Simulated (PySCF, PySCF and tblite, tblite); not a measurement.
# C5H9BO3: conformers and averaged spectra

Which conformers does C5H9BO3 (`CC[B@@H-]1OC=COC=[O+]1`) populate, and what do their averaged NMR parameters look like?

Computed with tblite 0.8.0 (tight binding) and PySCF 2.14.0 (DFT, with response routines of our own); each step states its level. Atoms count from 0 throughout.

## Step 1: The starting structure

18 atoms, charge 0, multiplicity 1; geometry from: UFF geometry.

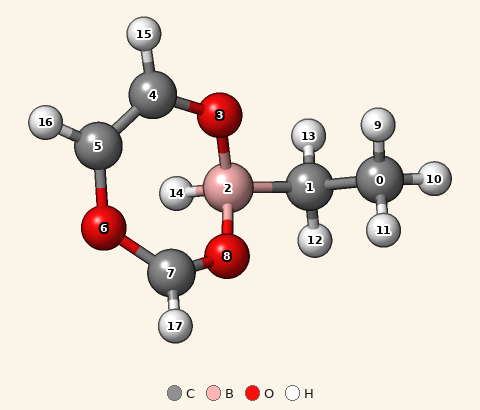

The starting geometry (carbon grey, boron pink, oxygen red, hydrogen white), atoms numbered.

## Step 2: GFN2-xTB relaxation, conformer 1

What the job is given:

```
{"job": {"xc": "GFN2-xTB", "basis": "xTB", "kind": "relax"}, "charge": 0, "multiplicity": 1}
C     -2.380700     0.086600     0.828800
C     -1.840500    -0.133700    -0.585200
B     -0.219300    -0.050600    -0.623000
O      0.366400    -1.077900     0.256500
C      1.733900    -1.351400     0.348900
C      2.696700    -0.498000    -0.029900
O      2.525100     0.853300    -0.387600
C      1.429800     1.680300    -0.098500
O      0.221100     1.303000    -0.181000
H     -2.006500    -0.680200     1.536900
H     -3.499900     0.013700     0.803700
H     -2.117700     1.096900     1.201900
H     -2.265100     0.625200    -1.253400
H     -2.145000    -1.142700    -0.936300
H      0.123700    -0.227600    -1.748600
H      2.029000    -2.323000     0.719900
H      3.718800    -0.867500    -0.025700
H      1.621200     2.699700     0.160900
```

The run is started by

```console
$ OMP_NUM_THREADS=1 python ens_run.py task.json out
```

The driver reads the study from task.json and runs its stages one after another.

Output:

```text
step      E/eV     max force
  0    -781.11065    3.860
  1    -781.58376    1.997
  2    -781.69435    1.642
  3    -781.78734    1.058
  4    -781.89040    0.742
  5    -781.92414    0.664
  6    -781.96544    0.418
  7    -781.98073    0.341
  8    -781.99924    0.336
  9    -782.01295    0.348
 10    -782.02630    0.294
 11    -782.03778    0.235
 12    -782.04822    0.222
 13    -782.05583    0.226
 14    -782.06135    0.233
 15    -782.06624    0.175
 16    -782.07121    0.198
 17    -782.07583    0.158
 18    -782.07965    0.137
 19    -782.08257    0.134
 20    -782.08461    0.131
 21    -782.08603    0.111
 22    -782.08728    0.085
 23    -782.08889    0.101
 24    -782.09136    0.149
 25    -782.09477    0.171
 26    -782.09834    0.140
 27    -782.10131    0.134
 28    -782.10405    0.121
 29    -782.10734    0.147
 30    -782.11166    0.173
 31    -782.11678    0.182
 32    -782.12193    0.205
 33    -782.12621    0.147
 34    -782.12916    0.159
 35    -782.13127    0.118
 36    -782.13313    0.109
 37    -782.13507    0.109
 38    -782.13668    0.163
 39    -782.13879    0.212
 40    -782.14108    0.150
 41    -782.14695    0.190
 42    -782.14995    0.170
 43    -782.15507    0.154
 44    -782.15870    0.144
 45    -782.16063    0.169
 46    -782.16360    0.169
 47    -782.16700    0.132
 48    -782.17148    0.161
 49    -782.17368    0.138
 50    -782.17765    0.133
 51    -782.18112    0.152
 52    -782.18518    0.181
 53    -782.18961    0.225
 54    -782.19393    0.150
 55    -782.19598    0.505
 56    -782.20118    0.154
 57    -782.20543    0.139
 58    -782.21438    0.233
 59    -782.22095    0.218
 60    -782.22775    0.186
 61    -782.23465    0.218
 62    -782.24053    0.234
 63    -782.24383    0.453
 64    -782.24812    0.146
 65    -782.25088    0.211
 66    -782.25365    0.186
 67    -782.25690    0.207
 68    -782.25964    0.146
 69    -782.26245    0.180
 70    -782.26521    0.180
 71    -782.26795    0.186
 72    -782.27162    0.143
 73    -782.27520    0.157
 74    -782.27759    0.154
 75    -782.28001    0.147
 76    -782.28190    0.128
 77    -782.28364    0.115
 78    -782.28510    0.111
 79    -782.28632    0.099
 80    -782.28687    0.059
 81    -782.28738    0.050
 82    -782.28785    0.045
 83    -782.28815    0.029
 84    -782.28815    0.029
 85    -782.28823    0.027
 86    -782.28844    0.025
 87    -782.28848    0.024
 88    -782.28854    0.017
 89    -782.28859    0.016
 90    -782.28865    0.018
 91    -782.28870    0.018
 92    -782.28875    0.014
 93    -782.28879    0.017
 94    -782.28885    0.018
 95    -782.28891    0.022
 96    -782.28898    0.027
 97    -782.28906    0.024
 98    -782.28913    0.018
 99    -782.28917    0.015
100    -782.28920    0.012
101    -782.28923    0.014
102    -782.28925    0.010
103    -782.28927    0.010
104    -782.28929    0.008
105    -782.28929    0.007
106    -782.28930    0.005
107    -782.28930    0.007
108    -782.28931    0.005
109    -782.28931    0.004
110    -782.28931    0.004
```

Gain 1.179 eV; displacement 0.92 Å root mean square.

GFN2-xTB relaxation, conformer 2:

What the job is given:

```
{"job": {"xc": "GFN2-xTB", "basis": "xTB", "kind": "relax"}, "charge": 0, "multiplicity": 1}
C     -2.357400    -0.034100     0.703000
C     -1.078700    -0.677100     0.208400
B     -0.381300     0.161200    -0.976900
O      0.762900    -0.567800    -1.582500
C      1.918500    -0.945100    -0.876600
C      2.347200    -0.378300     0.247600
O      1.824900     0.775900     0.853800
C      1.004600     1.757800     0.290200
O      0.055800     1.513500    -0.518300
H     -3.107000     0.038500    -0.120500
H     -2.166600     0.983000     1.103800
H     -2.811300    -0.651000     1.516600
H     -1.305000    -1.702900    -0.142000
H     -0.367400    -0.773300     1.069900
H     -1.207300     0.325200    -1.836200
H      2.496200    -1.760200    -1.280200
H      3.204300    -0.832400     0.741000
H      1.158700     2.773200     0.587400
```

Output:

```text
step      E/eV     max force
  0    -781.26109    3.789
  1    -781.72291    1.786
  2    -781.82203    1.397
  3    -781.90743    1.037
  4    -782.02660    0.818
  5    -782.05401    0.639
  6    -782.08924    0.403
  7    -782.10344    0.343
  8    -782.12295    0.358
  9    -782.13761    0.368
 10    -782.15397    0.291
 11    -782.16833    0.303
 12    -782.18078    0.256
 13    -782.18960    0.290
 14    -782.19703    0.273
 15    -782.20437    0.192
 16    -782.21119    0.185
 17    -782.21661    0.173
 18    -782.22082    0.144
 19    -782.22403    0.121
 20    -782.22606    0.100
 21    -782.22710    0.068
 22    -782.22774    0.057
 23    -782.22843    0.069
 24    -782.22931    0.087
 25    -782.23018    0.071
 26    -782.23088    0.057
 27    -782.23153    0.064
 28    -782.23242    0.085
 29    -782.23365    0.103
 30    -782.23499    0.092
 31    -782.23615    0.095
 32    -782.23722    0.084
 33    -782.23855    0.138
 34    -782.24026    0.161
 35    -782.24205    0.120
 36    -782.24349    0.071
 37    -782.24455    0.065
 38    -782.24541    0.098
 39    -782.24616    0.093
 40    -782.24679    0.059
 41    -782.24733    0.065
 42    -782.24784    0.071
 43    -782.24839    0.076
 44    -782.24893    0.052
 45    -782.24937    0.043
 46    -782.24971    0.041
 47    -782.25002    0.047
 48    -782.25033    0.039
 49    -782.25033    0.039
 50    -782.25049    0.032
 51    -782.25080    0.030
 52    -782.25089    0.031
 53    -782.25116    0.029
 54    -782.25129    0.027
 55    -782.25139    0.027
 56    -782.25147    0.029
 57    -782.25157    0.025
 58    -782.25168    0.022
 59    -782.25177    0.025
 60    -782.25186    0.020
 61    -782.25195    0.022
 62    -782.25205    0.024
 63    -782.25214    0.020
 64    -782.25220    0.017
 65    -782.25226    0.018
 66    -782.25233    0.020
 67    -782.25240    0.020
 68    -782.25247    0.020
 69    -782.25253    0.020
 70    -782.25258    0.018
 71    -782.25264    0.019
 72    -782.25270    0.025
 73    -782.25277    0.025
 74    -782.25284    0.027
 75    -782.25292    0.023
 76    -782.25299    0.025
 77    -782.25307    0.025
 78    -782.25316    0.024
 79    -782.25325    0.024
 80    -782.25332    0.021
 81    -782.25338    0.016
 82    -782.25342    0.014
 83    -782.25346    0.012
 84    -782.25349    0.011
 85    -782.25351    0.011
 86    -782.25353    0.009
 87    -782.25355    0.008
 88    -782.25357    0.010
 89    -782.25358    0.010
 90    -782.25360    0.009
 91    -782.25362    0.009
 92    -782.25364    0.012
 93    -782.25366    0.019
 94    -782.25370    0.020
 95    -782.25373    0.015
 96    -782.25377    0.014
 97    -782.25380    0.013
 98    -782.25384    0.019
 99    -782.25388    0.017
100    -782.25390    0.012
101    -782.25393    0.009
102    -782.25394    0.010
103    -782.25396    0.011
104    -782.25397    0.010
105    -782.25399    0.012
106    -782.25401    0.011
107    -782.25402    0.009
108    -782.25404    0.009
109    -782.25405    0.009
110    -782.25406    0.008
111    -782.25407    0.007
112    -782.25408    0.007
113    -782.25409    0.007
114    -782.25410    0.006
115    -782.25410    0.004
```

Relaxing gained 0.993 eV and moved the atoms by 0.28 Å on average (rms).

## Step 3: GFN2-xTB relaxation, conformer 3

What the job is given:

```
{"job": {"xc": "GFN2-xTB", "basis": "xTB", "kind": "relax"}, "charge": 0, "multiplicity": 1}
C      2.689100    -0.243100    -0.358600
C      1.587700     0.816500    -0.564500
B      0.195600     0.340400     0.074700
O     -0.348800    -0.805700    -0.713700
C     -1.492600    -1.527700    -0.335800
C     -2.469500    -1.059700     0.449300
O     -2.592600     0.266000     0.907200
C     -1.979200     1.421000     0.393200
O     -0.778300     1.471500    -0.000700
H      2.841100    -0.434000     0.728600
H      3.628700     0.123800    -0.800100
H      2.398000    -1.193000    -0.861200
H      1.456400     1.008500    -1.630500
H      1.912800     1.756900    -0.067500
H      0.342800     0.034900     1.214000
H     -1.588100    -2.535600    -0.706600
H     -3.236700    -1.751700     0.753900
H     -2.575300     2.317200     0.355600
```

Output:

```text
step      E/eV     max force
  0    -781.12264    3.645
  1    -781.59148    2.039
  2    -781.69175    1.672
  3    -781.77953    1.057
  4    -781.88199    0.808
  5    -781.91638    0.717
  6    -781.95579    0.418
  7    -781.97165    0.346
  8    -781.98778    0.352
  9    -781.99987    0.358
 10    -782.01394    0.336
 11    -782.02709    0.260
 12    -782.03816    0.215
 13    -782.04530    0.209
 14    -782.05052    0.214
 15    -782.05576    0.171
 16    -782.06119    0.187
 17    -782.06573    0.151
 18    -782.06885    0.135
 19    -782.07100    0.134
 20    -782.07271    0.130
 21    -782.07424    0.106
 22    -782.07578    0.105
 23    -782.07780    0.124
 24    -782.08077    0.132
 25    -782.08456    0.156
 26    -782.08828    0.160
 27    -782.09138    0.124
 28    -782.09438    0.123
 29    -782.09823    0.170
 30    -782.10302    0.196
 31    -782.10790    0.156
 32    -782.11252    0.163
 33    -782.11685    0.187
 34    -782.12110    0.204
 35    -782.12522    0.143
 36    -782.12868    0.177
 37    -782.13055    0.236
 38    -782.13438    0.205
 39    -782.13742    0.173
 40    -782.14437    0.228
 41    -782.14762    0.236
 42    -782.15545    0.224
 43    -782.15992    0.216
 44    -782.16234    0.176
 45    -782.16463    0.160
 46    -782.16663    0.196
 47    -782.16936    0.107
 48    -782.17263    0.141
 49    -782.17437    0.133
 50    -782.17787    0.114
 51    -782.18107    0.100
 52    -782.18366    0.140
 53    -782.18664    0.179
 54    -782.18976    0.172
 55    -782.19311    0.148
 56    -782.19436    0.393
 57    -782.19862    0.160
 58    -782.20131    0.174
 59    -782.20635    0.162
 60    -782.20921    0.151
 61    -782.21291    0.140
 62    -782.21584    0.241
 63    -782.21801    0.255
 64    -782.22090    0.139
 65    -782.22388    0.108
 66    -782.22598    0.126
 67    -782.22772    0.112
 68    -782.22880    0.098
 69    -782.22961    0.059
 70    -782.23032    0.072
 71    -782.23100    0.079
 72    -782.23200    0.062
 73    -782.23284    0.064
 74    -782.23336    0.077
 75    -782.23395    0.065
 76    -782.23458    0.048
 77    -782.23515    0.048
 78    -782.23562    0.054
 79    -782.23607    0.044
 80    -782.23656    0.055
 81    -782.23703    0.057
 82    -782.23750    0.070
 83    -782.23804    0.068
 84    -782.23895    0.072
 85    -782.23981    0.074
 86    -782.24073    0.070
 87    -782.24156    0.064
 88    -782.24244    0.069
 89    -782.24342    0.077
 90    -782.24445    0.074
 91    -782.24535    0.090
 92    -782.24611    0.070
 93    -782.24669    0.072
 94    -782.24720    0.051
 95    -782.24750    0.034
 96    -782.24750    0.034
 97    -782.24758    0.032
 98    -782.24779    0.037
 99    -782.24786    0.030
100    -782.24794    0.021
101    -782.24800    0.018
102    -782.24804    0.019
103    -782.24808    0.015
104    -782.24811    0.015
105    -782.24814    0.018
106    -782.24819    0.024
107    -782.24824    0.022
108    -782.24829    0.023
109    -782.24836    0.026
110    -782.24844    0.026
111    -782.24856    0.039
112    -782.24871    0.041
113    -782.24887    0.035
114    -782.24903    0.035
115    -782.24919    0.029
116    -782.24934    0.037
117    -782.24948    0.030
118    -782.24962    0.029
119    -782.24977    0.030
120    -782.24992    0.045
121    -782.25009    0.051
122    -782.25029    0.046
123    -782.25052    0.039
124    -782.25073    0.035
125    -782.25089    0.034
126    -782.25102    0.032
127    -782.25114    0.030
128    -782.25127    0.035
129    -782.25139    0.033
130    -782.25148    0.020
131    -782.25154    0.018
132    -782.25158    0.016
133    -782.25162    0.018
134    -782.25166    0.014
135    -782.25169    0.013
136    -782.25171    0.014
137    -782.25174    0.014
138    -782.25177    0.013
139    -782.25179    0.009
140    -782.25180    0.009
141    -782.25181    0.009
142    -782.25183    0.011
143    -782.25184    0.012
144    -782.25186    0.010
145    -782.25188    0.012
146    -782.25190    0.012
147    -782.25193    0.016
148    -782.25197    0.018
149    -782.25200    0.016
150    -782.25203    0.016
151    -782.25205    0.010
152    -782.25206    0.010
153    -782.25207    0.008
154    -782.25208    0.009
155    -782.25208    0.006
156    -782.25209    0.004
157    -782.25209    0.003
```

Gain 1.129 eV; displacement 0.86 Å root mean square.

## Step 4: Shieldings, conformer 1: PBE0/pcSseg-1

What the job is given:

```
{"job": {"xc": "PBE0", "basis": "pcSseg-1", "kind": "nmr", "pop": true}, "charge": 0, "multiplicity": 1}
C     -1.541965     0.073784     0.972539
C     -1.696018    -0.105853    -0.533067
B     -0.263395    -0.195253    -1.348479
O      0.524870    -1.329449    -0.869392
C      1.382729    -1.359594     0.103740
C      2.009622    -0.364562     0.768034
O      1.889377     1.001359     0.604068
C      1.135309     1.611247    -0.249681
O      0.369585     1.170201    -1.129536
H     -0.994298    -0.761518     1.407430
H     -2.516123     0.127149     1.456454
H     -1.007419     0.996455     1.205564
H     -2.281377     0.718686    -0.939308
H     -2.246868    -1.025025    -0.729038
H     -0.395243    -0.302165    -2.520804
H      1.661066    -2.368009     0.405515
H      2.716855    -0.576382     1.550496
H      1.244533     2.695248    -0.166195
```

Output:

```text
coarse grid: 15360 points
cycle   1  E = -445.6509114260  dE =  1.688e+00  |g| = 9.373e-01  |ddm| = 3.753e+00
cycle   2  E = -445.1099114062  dE =  5.410e-01  |g| = 1.821e+00  |ddm| = 2.212e+00
cycle   3  E = -445.8238764661  dE = -7.140e-01  |g| = 2.752e-01  |ddm| = 1.721e+00
cycle   4  E = -445.8373122389  dE = -1.344e-02  |g| = 1.233e-01  |ddm| = 2.982e-01
cycle   5  E = -445.8399301934  dE = -2.618e-03  |g| = 3.935e-02  |ddm| = 9.813e-02
cycle   6  E = -445.8402427768  dE = -3.126e-04  |g| = 1.201e-02  |ddm| = 3.353e-02
cycle   7  E = -445.8402683789  dE = -2.560e-05  |g| = 4.137e-03  |ddm| = 9.224e-03
cycle   8  E = -445.8402715091  dE = -3.130e-06  |g| = 9.718e-04  |ddm| = 3.321e-03
final grid: 149224 points
cycle   9  E = -445.9207020331  dE = -5.171e-05  |g| = 1.331e-02  |ddm| = 3.158e-02
cycle  10  E = -445.9206679661  dE =  3.407e-05  |g| = 1.919e-02  |ddm| = 1.823e-02
cycle  11  E = -445.9207340425  dE = -6.608e-05  |g| = 1.915e-03  |ddm| = 1.161e-02
cycle  12  E = -445.9207348155  dE = -7.731e-07  |g| = 5.567e-04  |ddm| = 2.064e-03
cycle  13  E = -445.9207348737  dE = -5.817e-08  |g| = 2.110e-04  |ddm| = 5.352e-04
cycle  14  E = -445.9207348821  dE = -8.386e-09  |g| = 6.307e-05  |ddm| = 1.703e-04
cycle  15  E = -445.9207348828  dE = -7.507e-10  |g| = 2.147e-05  |ddm| = 5.578e-05
converged SCF energy = -445.9207348828

GIAO shielding tensors (ppm)
atom      isotropic    diamagn.    paramagn.     s11        s22        s33       span
  0 C      182.310     250.104     -67.793    174.937    177.011    194.983     20.046
  1 C      169.080     250.371     -81.292    162.434    165.603    179.202     16.768
  2 B       98.808     189.408     -90.600     86.598    102.752    107.073     20.475
  3 O      119.927     397.411    -277.484    -23.946     76.940    306.788    330.734
  4 C       37.463     249.501    -212.039    -54.763     55.326    111.825    166.588
  5 C       66.666     253.856    -187.190     -5.706     99.665    106.039    111.745
  6 O       68.469     395.047    -326.578   -100.748     60.547    245.608    346.356
  7 C       19.086     249.713    -230.627    -53.494     24.629     86.122    139.617
  8 O      -11.933     399.710    -411.643   -185.916   -104.152    254.269    440.185
  9 H       31.412      33.263      -1.851     25.964     31.610     36.662     10.697
 10 H       30.684      29.898       0.786     25.172     27.996     38.886     13.714
 11 H       32.246      34.114      -1.867     27.182     33.003     36.555      9.372
 12 H       31.107      31.740      -0.634     27.175     28.316     37.829     10.654
 13 H       30.718      31.441      -0.723     26.900     28.043     37.211     10.311
 14 H       27.968      30.140      -2.172     24.647     27.331     31.925      7.279
 15 H       24.669      28.957      -4.288     21.078     24.964     27.965      6.887
 16 H       25.719      30.043      -4.324     22.189     26.136     28.831      6.642
 17 H       23.468      27.489      -4.021     18.723     24.176     27.504      8.781
```

Run time: 41 s. Hardware: 1 thread of Intel Xeon Platinum 8488C, shared host; peak memory 0.93 GiB.

Key values: HOMO -6.65 eV, LUMO -1.68 eV; dipole 3.71 D.

Orbitals, density, ELF and potential are computed afterwards from the orbital file.

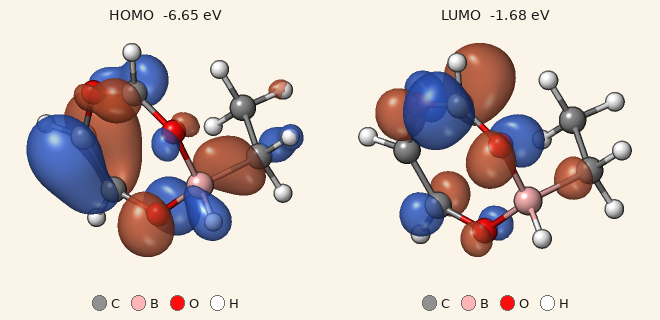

Frontier orbitals at PBE0/pcSseg-1; each surface holds 70 % of the orbital's density, blue and red mark the sign.

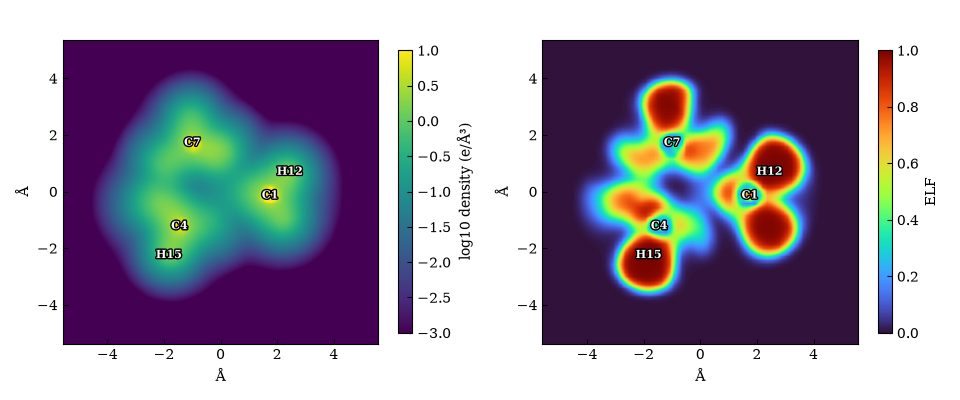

Density (left) and ELF (right) in a plane through or near 5 of the atoms.

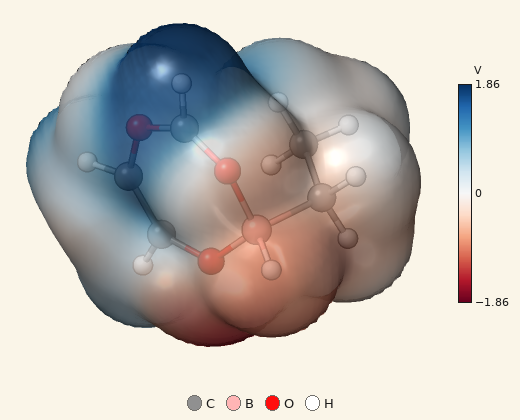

The potential that a unit positive charge feels on the 0.002 e/bohr³ surface, from -1.39 V near O3 to 1.86 V near H17.

## Step 5: Shieldings, conformer 2: PBE0/pcSseg-1

What the job is given:

```
{"job": {"xc": "PBE0", "basis": "pcSseg-1", "kind": "nmr", "pop": false}, "charge": 0, "multiplicity": 1}
C     -2.452420     0.022881     0.679610
C     -1.214128    -0.731368     0.211016
B     -0.368994     0.039249    -0.975005
O      0.737228    -0.820889    -1.405119
C      1.892343    -0.966923    -0.831137
C      2.545699    -0.183355     0.053730
O      2.149223     1.016995     0.612547
C      1.039721     1.640982     0.395616
O      0.068951     1.353463    -0.329554
H     -3.132905     0.180127    -0.152768
H     -2.182026     0.996410     1.083044
H     -2.976038    -0.537798     1.453347
H     -1.513331    -1.708843    -0.168609
H     -0.553417    -0.908621     1.065726
H     -1.000758     0.342117    -1.927356
H      2.428655    -1.858954    -1.150147
H      3.522514    -0.448452     0.418775
H      1.000923     2.579295     0.954628
```

Output:

```text
coarse grid: 15360 points
cycle   1  E = -445.6501257944  dE =  1.675e+00  |g| = 9.389e-01  |ddm| = 3.750e+00
cycle   2  E = -445.1123657224  dE =  5.378e-01  |g| = 1.821e+00  |ddm| = 2.228e+00
cycle   3  E = -445.8239999879  dE = -7.116e-01  |g| = 2.734e-01  |ddm| = 1.729e+00
cycle   4  E = -445.8371325326  dE = -1.313e-02  |g| = 1.237e-01  |ddm| = 2.941e-01
cycle   5  E = -445.8397679431  dE = -2.635e-03  |g| = 3.918e-02  |ddm| = 9.815e-02
cycle   6  E = -445.8400796648  dE = -3.117e-04  |g| = 1.177e-02  |ddm| = 3.343e-02
cycle   7  E = -445.8401041713  dE = -2.451e-05  |g| = 4.287e-03  |ddm| = 9.170e-03
cycle   8  E = -445.8401075026  dE = -3.331e-06  |g| = 9.796e-04  |ddm| = 3.337e-03
final grid: 149224 points
cycle   9  E = -445.9207698846  dE = -4.738e-05  |g| = 1.343e-02  |ddm| = 2.779e-02
cycle  10  E = -445.9207362585  dE =  3.363e-05  |g| = 1.926e-02  |ddm| = 1.830e-02
cycle  11  E = -445.9208024295  dE = -6.617e-05  |g| = 1.988e-03  |ddm| = 1.134e-02
cycle  12  E = -445.9208032721  dE = -8.427e-07  |g| = 5.419e-04  |ddm| = 2.085e-03
cycle  13  E = -445.9208033260  dE = -5.390e-08  |g| = 2.081e-04  |ddm| = 5.064e-04
cycle  14  E = -445.9208033340  dE = -8.013e-09  |g| = 6.456e-05  |ddm| = 1.638e-04
cycle  15  E = -445.9208033348  dE = -8.109e-10  |g| = 1.778e-05  |ddm| = 5.465e-05
converged SCF energy = -445.9208033348

GIAO shielding tensors (ppm)
atom      isotropic    diamagn.    paramagn.     s11        s22        s33       span
  0 C      173.700     246.455     -72.756    165.345    169.530    186.223     20.878
  1 C      157.965     252.979     -95.013    147.461    154.105    172.331     24.870
  2 B       96.989     191.927     -94.938     87.602     96.609    106.756     19.154
  3 O      116.226     397.903    -281.677    -29.797     65.647    312.828    342.625
  4 C       37.898     248.249    -210.351    -55.129     57.899    110.926    166.055
  5 C       66.198     253.060    -186.862     -5.778     97.903    106.468    112.247
  6 O       64.121     394.683    -330.562   -108.402     54.115    246.649    355.051
  7 C       18.320     250.180    -231.860    -54.937     25.460     84.437    139.373
  8 O      -19.063     400.981    -420.045   -213.832   -101.103    257.744    471.575
  9 H       30.502      29.425       1.077     26.456     28.205     36.846     10.390
 10 H       30.961      31.382      -0.421     25.995     31.012     35.876      9.881
 11 H       30.533      28.793       1.740     25.748     27.979     37.871     12.123
 12 H       30.547      32.832      -2.285     25.302     30.638     35.701     10.399
 13 H       32.470      35.668      -3.198     27.944     33.573     35.895      7.951
 14 H       28.179      31.597      -3.418     25.117     28.077     31.343      6.227
 15 H       24.785      28.311      -3.526     21.059     25.286     28.012      6.953
 16 H       25.668      29.432      -3.764     22.304     26.058     28.643      6.340
 17 H       23.589      27.836      -4.247     18.739     24.582     27.447      8.709
```

Run time: 29 s. Hardware: 1 thread of Intel Xeon Platinum 8488C, shared host; peak memory 0.98 GiB.

This run: HOMO -6.69 eV, LUMO -1.75 eV; dipole 3.92 D.

(Continued in part 2 of 4.)
